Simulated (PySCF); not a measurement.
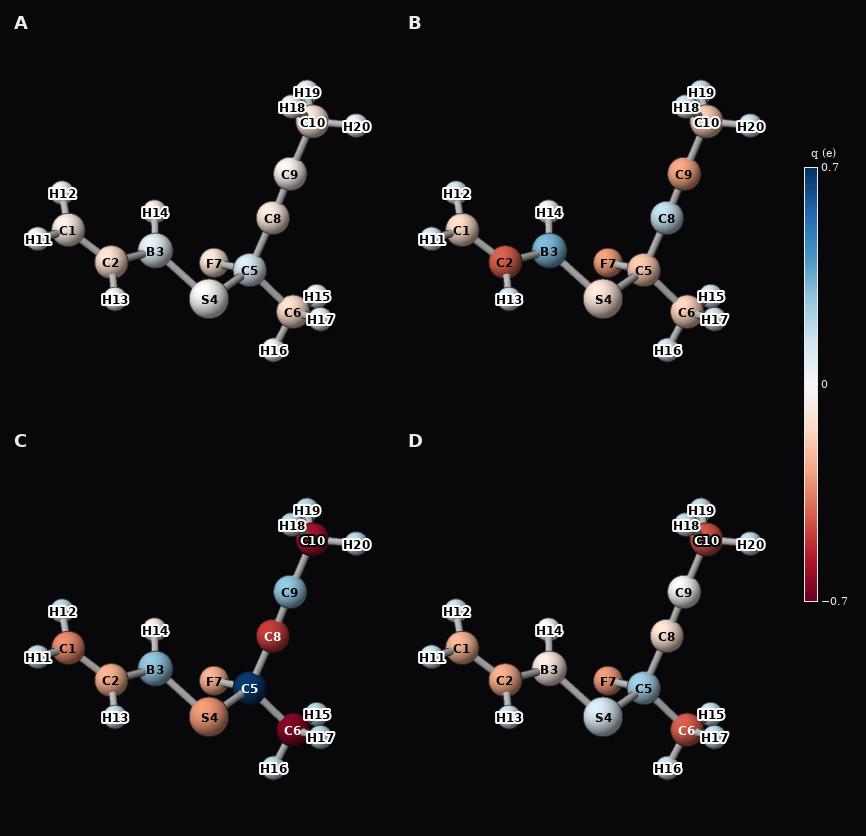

Atomic charges of one calculation by 4 schemes, on one colour scale. The computed structure is the end point of a GFN2-xTB optimisation. No frequency run is at hand to confirm it as a minimum. Level of theory: PBE0/pcSseg-1 (PySCF 2.14.0).

### The schemes are ESP-fitted, Hirshfeld, IAO, Mulliken. Which panel shows which?

A Hirshfeld, B Mulliken, C ESP-fitted, D IAO.

List the charges (e), one line for each set of equivalent atoms.

```
atom  Hirshfeld  Mulliken  ESP-fitted    IAO
  C1      −0.06     −0.14       −0.33  −0.24
  C2      −0.12     −0.42       −0.25  −0.26
  B3       0.07      0.32        0.28  −0.07
  S4      −0.01     −0.09       −0.31   0.11
  C5       0.12     −0.19        0.67   0.25
  C6      −0.13     −0.16       −0.65  −0.43
  F7      −0.10     −0.29       −0.25  −0.30
  C8      −0.08      0.17       −0.49  −0.11
  C9      −0.02     −0.28        0.28  −0.01
 C10      −0.09     −0.18       −0.59  −0.44
 H11       0.05      0.12        0.17   0.15
 H12       0.05      0.12        0.17   0.15
 H13       0.04      0.11        0.17   0.14
 H14      −0.06      0.04       −0.07   0.03
 H15       0.05      0.14        0.20   0.16
 H16       0.05      0.13        0.18   0.16
 H17       0.05      0.13        0.21   0.16
 H18       0.06      0.15        0.20   0.18
 H19       0.07      0.15        0.19   0.18
 H20       0.06      0.15        0.19   0.18
```

The geometry is semi-empirical. Around B such bond lengths and angles can be off by a tenth of an ångström or more and by several degrees, and values that hang on the shape move with them.

Timing: the PBE0/pcSseg-1 NMR shielding run behind this (20 atoms in its input) took 3 min of wall time on one thread of Intel Xeon at 2.5 GHz, with a peak memory of 1 GiB. The host was shared with other jobs, which can slow a run.
